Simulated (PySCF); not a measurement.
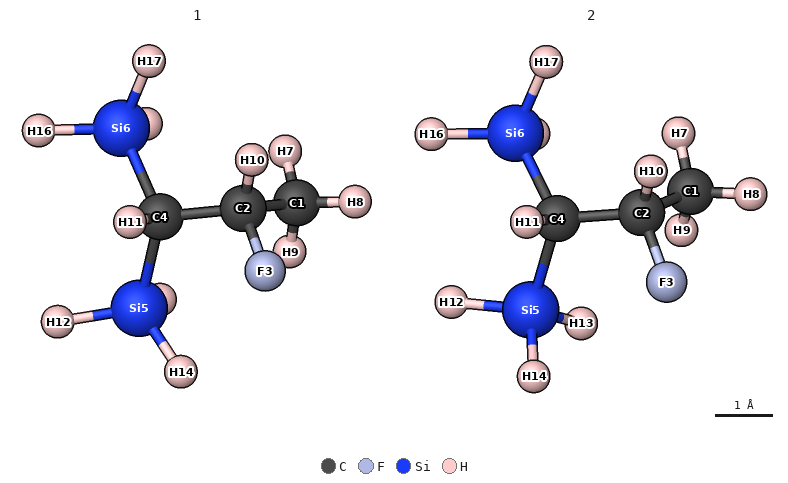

Two geometries of C3H11FSi2, drawn at one scale. One is the start of a relaxation, the other its converged end. The picture is a ball-and-stick view, seen at a tilt.

Level of theory: PBE0-D3(BJ)/def2-SVP geometry optimisation, gas phase (PySCF). 

Question: Which geometry has the lower energy?

Answer: Structure 2 is the relaxed one. The start comes from GFN2-xTB. The atom that moves furthest after the best rigid fit is an H atom (0.85 Å). By element the largest moves are H 0.85 Å, F 0.39 Å, C 0.20 Å, Si 0.11 Å. Near-neighbour distances that change, for instance: H–Si 1.460 → 1.491 Å, C–H 1.086 → 1.101 Å, C–Si 1.903 → 1.891 Å, C–C 1.520 → 1.526 Å. Bond angles that change, for instance: Si–C–Si 113.9° → 111.3°, C–C–H 105.7° → 108.1°, C–C–Si 112.0° → 114.4°. Among other motions, groups turn about C–Si by about 30°. After 14 geometry steps the energy has fallen by 11.1 kJ/mol. The largest force component goes from 0.72 to 0.0059 eV/Å. The run took about 110 core-seconds on a shared host.
